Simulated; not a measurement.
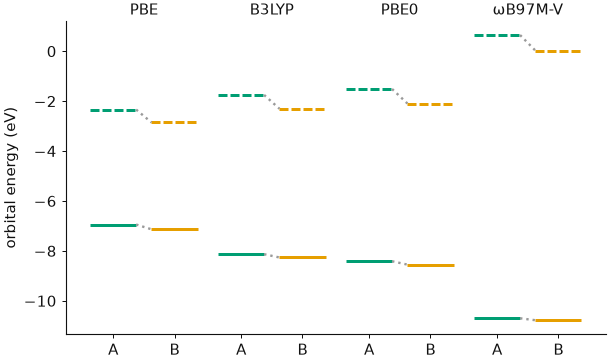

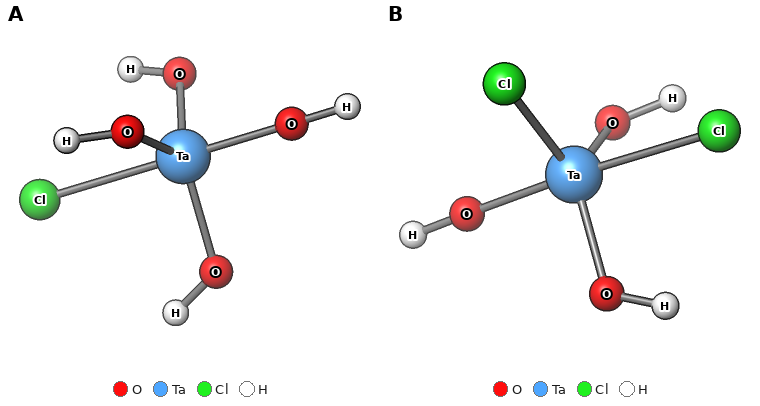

One change: A, TaH₄O₄Cl (SMILES [OH][Ta]([OH])([OH])([OH])[Cl]), becomes B, TaH₃O₃Cl₂ (SMILES [OH][Ta]([OH])([OH])([Cl])[Cl]). OH on Ta is replaced by Cl. HOMO (solid) and LUMO (dashed) computed in def2-TZVPP at PBE0-D4/def2-TZVP geometries, both minima by their frequencies, gas phase. Empty levels above zero depend strongly on the basis.

**What does the change do to HOMO and LUMO?**

PBE: the HOMO falls by 0.19 eV, the LUMO falls by 0.51 eV, and the separation goes from 4.60 to 4.28 eV. B3LYP: the HOMO falls by 0.13 eV, the LUMO falls by 0.55 eV, and the separation goes from 6.38 to 5.96 eV. PBE0: the HOMO falls by 0.14 eV, the LUMO falls by 0.58 eV, and the separation goes from 6.90 to 6.45 eV. ωB97M-V: the HOMO falls by 0.08 eV, the LUMO falls by 0.62 eV, and the separation goes from 11.35 to 10.80 eV.

**Do the functionals agree on the effect?**

They agree on the direction for both levels; the HOMO shift lies between −0.19 and −0.08 eV and the LUMO shift between −0.62 and −0.51 eV, while the separations themselves differ by up to 6.7 eV between functionals.

Known limits of this run: core potentials past krypton; spin-orbit coupling is left out, and with Ta it can shift these values.
